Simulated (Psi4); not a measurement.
# C2H2S (ethenethione): HF/def2-QZVPPD (density fitting, sweep point 7)

Aim: the vertical ionisation energy of C2H2S (ethenethione) at HF/def2-QZVPPD (density fitting, sweep point 7), from 2 runs. 

The results are computed with Psi4 1.11.

### 1 The structure to begin with

C2H2S has 5 atoms, charge 0, and is taken as a singlet. SMILES: `C=C=S`. The shape is that of a PBE0-D4/def2-TZVP optimisation.

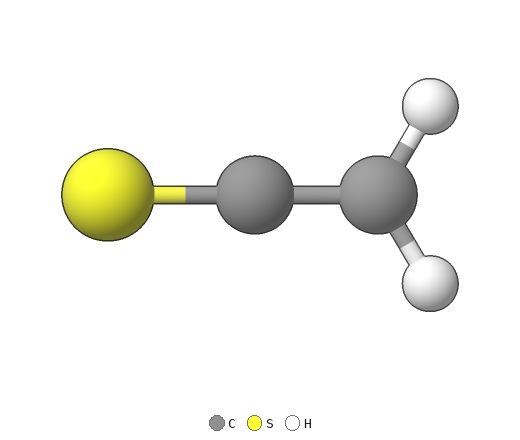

The structure, seen from a chosen angle (carbon grey, sulfur yellow, hydrogen white).

### 2 The energy at HF/def2-QZVPPD (density fitting, sweep point 7)

Input file c2h2s.dat:

```
memory 1600 MB

molecule molecule1 {
  0 1
  C      0.548210    -0.249340     0.104130
  C     -0.620590     0.282310    -0.117960
  S     -2.011740     0.915010    -0.382210
  H      1.399960     0.016540    -0.510810
  H      0.684170    -0.964520     0.906870
  symmetry c1
}

set puream true
set scf_type df

e = energy("hf/def2-QZVPPD")
```

Command:

```bash
$ psi4 c2h2s.dat c2h2s.out -n 1
```

c2h2s.out:

```text
[...]
  Running in c1 symmetry.
[...]
  Nuclear repulsion =   79.173432669101587
[...]
  Multiplicity = 1
[...]
  Nalpha       = 15
  Nbeta        = 15
[...]
    Number of basis functions: 271
[...]
   @DF-RHF iter   1:  -474.33860701211853   -5.90912e-01   1.53515e-03 ADIIS/DIIS
[...]
   @DF-RHF iter   9:  -474.43082662528280   -3.06490e-07   5.18544e-07 DIIS
[...]
    Orbital Energies [Eh]
    ---------------------
    Doubly Occupied:
       1A    -91.969711     2A    -11.340284     3A    -11.249011
       4A     -8.973096     5A     -6.654470     6A     -6.653279
       7A     -6.652233     8A     -1.113447     9A     -0.992193
      10A     -0.713645    11A     -0.629713    12A     -0.590091
      13A     -0.503406    14A     -0.426942    15A     -0.329572
[...]
  @DF-RHF Final Energy:  -474.43082662528280
   => Energetics <=
    Nuclear Repulsion Energy =             79.1734326691015866
    One-Electron Energy =                -809.6262037967342167
    Two-Electron Energy =                 256.0219445023498679
    Total Energy =                       -474.4308266252828048
[...]
 Multipole Moments:
 ------------------------------------------------------------------------------------
     Multipole            Electronic (a.u.)      Nuclear  (a.u.)        Total (a.u.)
 ------------------------------------------------------------------------------------
 L = 1.  Multiply by 2.5417464519 to convert [e a0] to [Debye]
 Dipole X            :         -3.4396440            3.9692662            0.5296222
 Dipole Y            :          1.5645374           -1.8054212           -0.2408838
 Dipole Z            :         -0.6535956            0.7542382            0.1006427
 Magnitude           :                                                    0.5904690
[...]
```

It took 9 s on 1 thread of Intel Xeon at 2.70GHz, shared host; peak memory 0.44 GiB.

### 3 The doublet cation, same level

Input file calc.in:

```
memory 1600 MB

molecule geom {
  1 2
  C      0.548210    -0.249340     0.104130
  C     -0.620590     0.282310    -0.117960
  S     -2.011740     0.915010    -0.382210
  H      1.399960     0.016540    -0.510810
  H      0.684170    -0.964520     0.906870
  units angstrom
  symmetry c1
}

set basis def2-QZVPPD
set reference uhf
set puream true
set scf_type df
set maxiter 100

energy("scf")
```

Command:

```bash
$ psi4 -n 1 calc.in calc.out
```

calc.out:

```text
[...]
  Running in c1 symmetry.
[...]
  Nuclear repulsion =   79.173432669101587
[...]
  Multiplicity = 2
[...]
  Nalpha       = 15
  Nbeta        = 14
[...]
    Number of basis functions: 271
[...]
   @DF-UHF iter   1:  -474.05786176466091   -3.10167e-01   1.25280e-03 ADIIS/DIIS
[...]
   @DF-UHF iter  14:  -474.15125936656460   -4.62149e-07   5.56508e-07 DIIS
[...]
   @S^2 Observed:                1.020060751E+00
[...]
    Orbital Energies [Eh]
    ---------------------
    Alpha Occupied:
       1A    -92.294678     2A    -11.580712     3A    -11.525623
       4A     -9.293258     5A     -6.984726     6A     -6.975366
       7A     -6.970300     8A     -1.384943     9A     -1.289918
      10A     -0.969206    11A     -0.873207    12A     -0.870246
      13A     -0.787504    14A     -0.714580    15A     -0.657897
    Alpha Virtual:
      16A     -0.164857    17A     -0.106053    18A     -0.098639
      19A     -0.071575    20A     -0.065334    21A     -0.061369
      22A     -0.051858    23A     -0.006698    24A     -0.006616
      25A      0.002569    26A      0.008475    27A      0.017375
[...]
  @DF-UHF Final Energy:  -474.15125936656460
   => Energetics <=
    Nuclear Repulsion Energy =             79.1734326691015866
    One-Electron Energy =                -801.2494185320257429
    Two-Electron Energy =                 247.9247264963595683
    Total Energy =                       -474.1512593665646591
  UHF NO Occupations:
  HONO-2 :   13  A 1.9474650
  HONO-1 :   14  A 1.9210341
[...]
 Multipole Moments:
 ------------------------------------------------------------------------------------
     Multipole            Electronic (a.u.)      Nuclear  (a.u.)        Total (a.u.)
 ------------------------------------------------------------------------------------
 L = 1.  Multiply by 2.5417464519 to convert [e a0] to [Debye]
 Dipole X            :         -3.2054521            3.9692662            0.7638141
 Dipole Y            :          1.4580014           -1.8054212           -0.3474198
 Dipole Z            :         -0.6090930            0.7542382            0.1451453
 Magnitude           :                                                    0.8515748
[...]
```

Wall time 9 s (1 thread of Intel Xeon at 2.70GHz, shared host); peak memory 0.44 GiB.

### 4 What came out

Level: HF/def2-QZVPPD (density fitting, sweep point 7).

```
                                          quantity          value
                       singlet C2H2S: total energy  -474.43083 Eh
                      singlet C2H2S: dipole moment         1.50 D
                        singlet C2H2S: HOMO energy       -8.97 eV
                        singlet C2H2S: LUMO energy        1.33 eV
                      singlet C2H2S: HOMO–LUMO gap       10.29 eV
                      doublet cation: total energy  -474.15126 Eh
doublet cation: HOMO energy (highest over α and β)      -17.90 eV
 doublet cation: LUMO energy (lowest over α and β)       -6.49 eV
                              doublet cation: ⟨S²⟩          1.020
vertical ionisation energy (to the doublet cation)       7.607 eV
```

The vertical ionisation energy comes to 7.61 eV (734 kJ/mol). The negative HOMO energy of the first species, 8.97 eV, lies 1.36 eV above that difference. ⟨S²⟩ (doublet cation) is 1.02 where a pure doublet has 0.75: the reference is spin-contaminated.
